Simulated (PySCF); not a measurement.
# C₄H₅BN₂O: what the fields show

```xyz
13

N    -2.2365   -1.9955    1.2693
C    -2.1567   -1.3634    0.3176
C    -2.0094   -0.4769   -0.7982
B    -1.4416    0.9598   -0.3297
O    -1.1933    1.2779    0.9297
C    -1.1393    2.0811   -1.4391
C    -1.9975    1.9907   -2.5859
N    -2.6956    1.8971   -3.4872
H    -2.9796   -0.3542   -1.2880
H    -1.3462   -0.9390   -1.5342
H    -1.3454    0.6248    1.6178
H    -0.1068    1.9746   -1.7862
H    -1.2320    3.0811   -1.0102
```

Geometry: GFN2-xTB.

The calculation used PBE0/pcSseg-1, SCF density, gas phase, non-relativistic (PySCF 2.14.0).

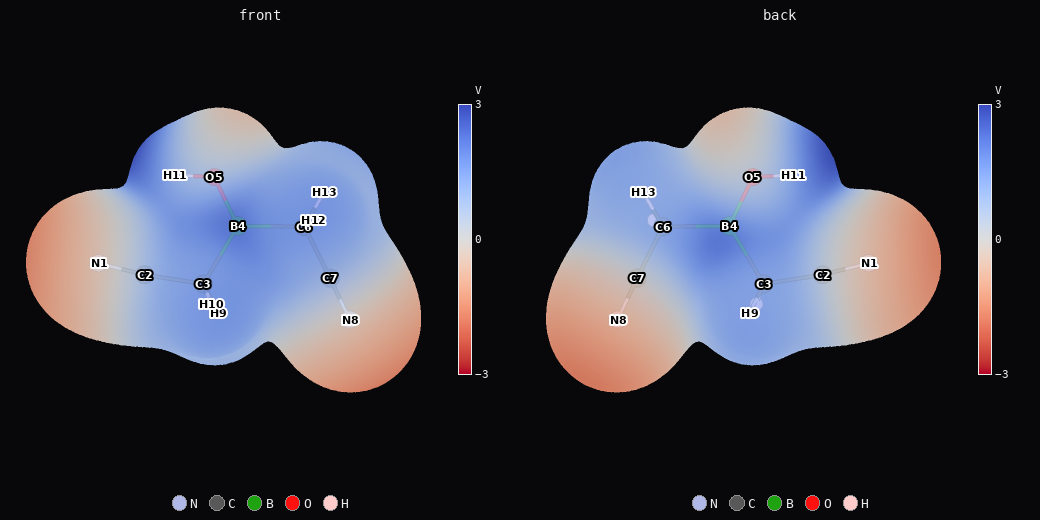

Figure 1. The electrostatic potential painted on the density surface at 0.002 e/bohr³, seen from the front and from behind; the colour scale runs from red (negative) to blue (positive).

**Which sites attract a positive test charge, and which a negative one?**

A positive charge is drawn to the negative regions and a negative charge to the positive ones. The most negative region (about −1.7 V) lies over N8, the most positive (about +2.7 V) over H11. N8 is a likely acceptor of a hydrogen bond.

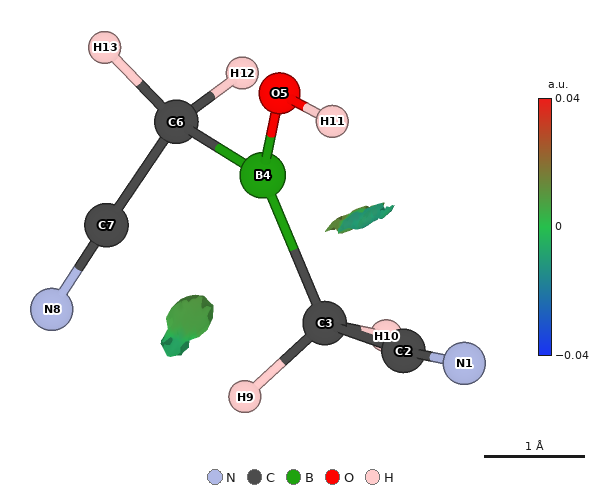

Figure 2. Non-covalent interaction (NCI) plot: the surface where the reduced density gradient is 0.5, for densities under 0.05 a.u., coloured by sign(λ₂)ρ; seen at an oblique angle.

**What holds or crowds the atoms apart from the covalent bonds?**

- Between H9 and C3 on one side and C7 and N8 on the other: a weak contact (green)
- Near H11, C2 and O5: mostly steric crowding (olive to red)

The PBE0/pcSseg-1 NMR shielding run behind this (13 atoms in its input) took 80 s of wall time on one thread of Intel Xeon at 2.5 GHz, with a peak memory of 0.73 GiB. The host was shared, so the time is rough.
